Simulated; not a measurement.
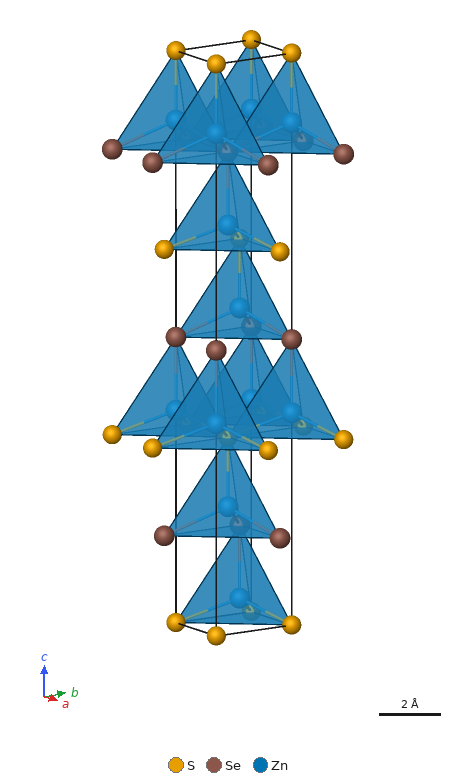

The structure as given in the input (polyhedral view of the cell 3 times as large as that of the calculation, set on its symmetry axes, seen slightly off an axis; polyhedra are completed across the faces of the cell).

## Wannier-function calculation of Zn$_{2}$SeS

The run: Wannier-function calculation of Zn$_{2}$SeS (R3m, 4 atoms in the cell). Method and program: DFT, PBE, plane waves, PAW.

The structure was built on a prototype by a generator; it need not be a known phase. The geometry comes from this level: r2SCAN.

### Input file
```yaml
crystal:
  lattice:
    - [1.9539219269, 1.1280973506, 6.3872668756]
    - [-1.9539219269, 1.1280973506, 6.3872668756]
    - [0.0, -2.2561947009, 6.3872668756]
  atoms:
    - { symbol: S, position: [-0.0003898885, -0.0003898885, -0.0003898885] }
    - { symbol: Se, position: [0.5005585928, 0.5005585928, 0.5005585928] }
    - { symbol: Zn, position: [0.6286053626, 0.6286053626, 0.6286053626] }
    - { symbol: Zn, position: [0.1212259331, 0.1212259331, 0.1212259331] }
kpoints:
  mp_grid: { grid: [6, 6, 6] }
  band_path:
    path:
      - [[0.0, 0.0, 0.0], [-0.5, -0.5, -0.5], [-0.5, -0.1874622819549, -0.8125377180451]]
      - [[-0.1874622819549, 0.1874622819549, -0.5], [2.01660745819e-16, 2.370002422797e-16, -0.5], [0.0, 0.0, 0.0], [1.608782344225e-16, 0.3437311409775, -0.3437311409775]]
      - [[-0.3437311409775, 1.677791359941e-16, -0.6562688590225], [-0.5, 7.225260291854e-17, -0.5], [0.0, 0.0, 0.0]]
    npoints: 10
hamiltonian:
  xc: pbe
scf:
  occupations: { method: fixed }
  n_extra_bands: 6
output:
  forces: false
  stress: false
  eigenvalues: true
  wannier:
    kmesh: [6, 6, 6]
    projections: [{ species: S, l: p, shell: 3 }, { species: Se, l: p, shell: 4 }]
    minimise: true
    write_hr: true
    conv_tol: 1.0e-08
    max_iter: 1000
    disentanglement: { window: [-1.45, 12.04], frozen_window: [-5.45, 16.04] }
```

Run on 4 threads of Arm Neoverse N1, 24 GiB of memory available, shared host.

Run as:
```bash
dft run input.yaml --threads 4 --pin off --max-ram 3686MiB --backend cpu --events-out ev --progress --plain --runs-dir out
```

### Output
```
Error: invalid value for `output.wannier.disentanglement.frozen_window`: [-5.45, 16.04] eV must nest inside the outer window [-1.45, 12.04] eV
```

### What the run reported

- outcome: refused by the program
- space group (tolerance 0.01 Å): R3m (160)

### Diagnosis

Some settings of this run were drawn to be unusual or wrong. The program refused the input: “invalid value for `output.wannier.disentanglement.frozen_window`: [-5.45, 16.04] eV must nest inside the outer window [-1.45, 12.04] eV”

The run behind this (4 atoms in its input) lasted 0.09 s of wall time on 4 threads of Arm Neoverse N1. The machine was shared, and the program was a development build.
